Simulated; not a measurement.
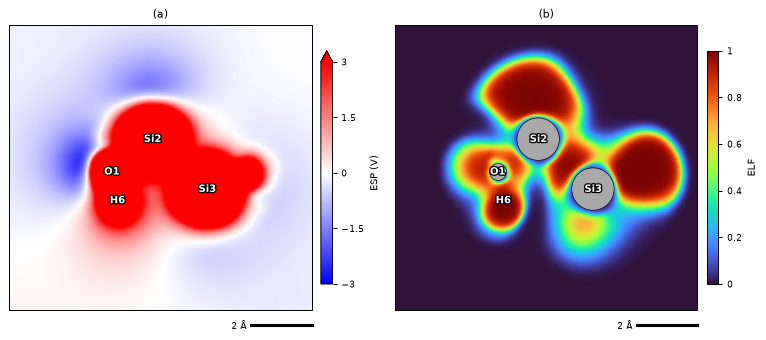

The picture shows: H9NOSi3. (a) electrostatic potential; (b) ELF on the plane of atoms O1, Si2 and Si3. Grey discs cover the atomic cores in the ELF map.

These are results of RKS B3LYP-D4/6-31G*, not measurements.

```json
{"atom": "O", "x (Å)": "-0.2121", "y (Å)": "2.6383", "z (Å)": "-0.2511"}
{"atom": "Si", "x (Å)": "0.6845", "y (Å)": "1.2516", "z (Å)": "-0.6987"}
{"atom": "Si", "x (Å)": "1.1053", "y (Å)": "0.3599", "z (Å)": "1.5397"}
{"atom": "N", "x (Å)": "-1.1103", "y (Å)": "0.0117", "z (Å)": "-0.8390"}
{"atom": "Si", "x (Å)": "-0.8128", "y (Å)": "-1.7688", "z (Å)": "-0.8741"}
{"atom": "H", "x (Å)": "-0.4654", "y (Å)": "2.7520", "z (Å)": "0.6765"}
{"atom": "H", "x (Å)": "-1.7304", "y (Å)": "0.2920", "z (Å)": "-0.0770"}
{"atom": "H", "x (Å)": "1.5826", "y (Å)": "-1.0585", "z (Å)": "1.5998"}
{"atom": "H", "x (Å)": "-0.1215", "y (Å)": "0.4086", "z (Å)": "2.4174"}
{"atom": "H", "x (Å)": "2.1312", "y (Å)": "1.1751", "z (Å)": "2.2613"}
{"atom": "H", "x (Å)": "-1.5324", "y (Å)": "0.3632", "z (Å)": "-1.6987"}
{"atom": "H", "x (Å)": "-1.8372", "y (Å)": "-2.4334", "z (Å)": "-1.7191"}
{"atom": "H", "x (Å)": "-0.9120", "y (Å)": "-2.2296", "z (Å)": "0.5262"}
{"atom": "H", "x (Å)": "0.5355", "y (Å)": "-1.9836", "z (Å)": "-1.4380"}
```

### Describe what can be read from this map.

Atoms in the plane: O, Si and H. Si–O (1.71 Å): the ELF peaks at about 0.85 between the atoms (a polar covalent bond). Si–Si (2.45 Å): the ELF peaks at about 1 between the atoms, as expected for a shared electron pair. O–H (0.97 Å): the ELF climbs to about 1 towards the hydrogen, as it does in any bond to H (an ordinary covalent bond to hydrogen). The ELF also peaks beside O1 and Si2, away from the bonds: lone-pair regions. Outside the dense part of the molecule the potential is most negative (−2.4 V) near O1.

Timing: the B3LYP-D4/6-31G* relaxation behind this (14 atoms in its input) took 1.9 min on 2 threads of Arm Neoverse V1, with a peak memory of 0.25 GiB. Launch command: `dft run input.yaml --threads 2 --pin off --max-ram 3072MiB --backend cpu --events-out ev --progress --plain --runs-dir out`. The host was shared, and the program was a development build.
